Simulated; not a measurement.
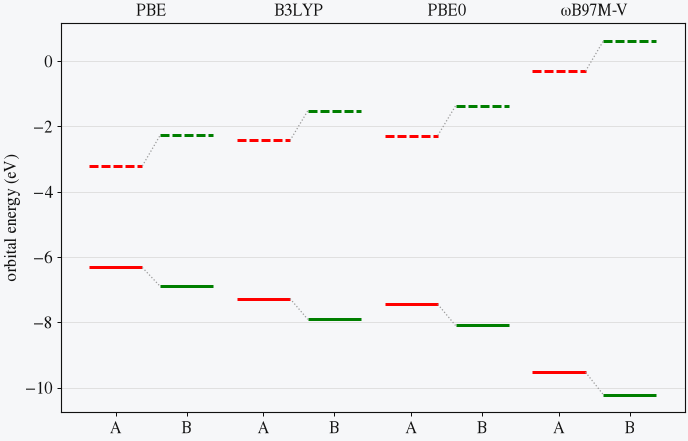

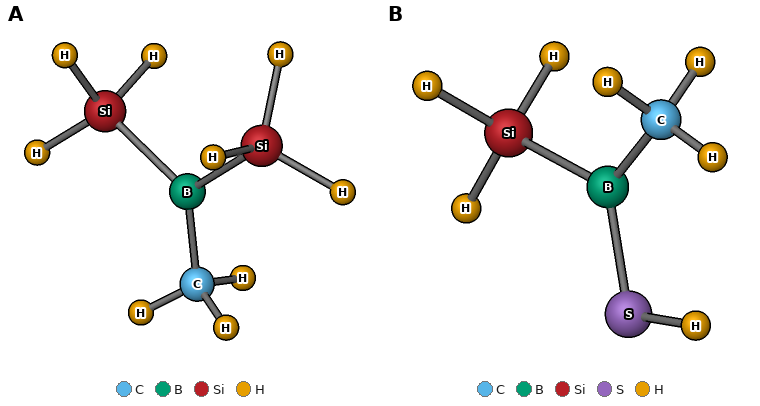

One change: A, CH₉BSi₂ (SMILES CB([SiH3])[SiH3]), becomes B, CH₇BSSi (SMILES CB([SiH3])S). SiH₃ on B is replaced by SH. HOMO (solid) and LUMO (dashed) computed in def2-TZVPP at PBE0-D4/def2-TZVP geometries, both minima by their frequencies, gas phase. Empty levels above zero depend strongly on the basis.

**What does the change do to HOMO and LUMO?**

PBE: the HOMO falls by 0.57 eV, the LUMO rises by 0.93 eV, and the separation goes from 3.11 to 4.62 eV. B3LYP: the HOMO falls by 0.64 eV, the LUMO rises by 0.91 eV, and the separation goes from 4.84 to 6.39 eV. PBE0: the HOMO falls by 0.65 eV, the LUMO rises by 0.91 eV, and the separation goes from 5.17 to 6.73 eV. ωB97M-V: the HOMO falls by 0.69 eV, the LUMO rises by 0.92 eV, and the separation goes from 9.23 to 10.83 eV.

**Do the functionals agree on the effect?**

They agree on the direction for both levels; the HOMO shift lies between −0.69 and −0.57 eV and the LUMO shift between 0.91 and 0.93 eV, while the separations themselves differ by up to 6.2 eV between functionals.
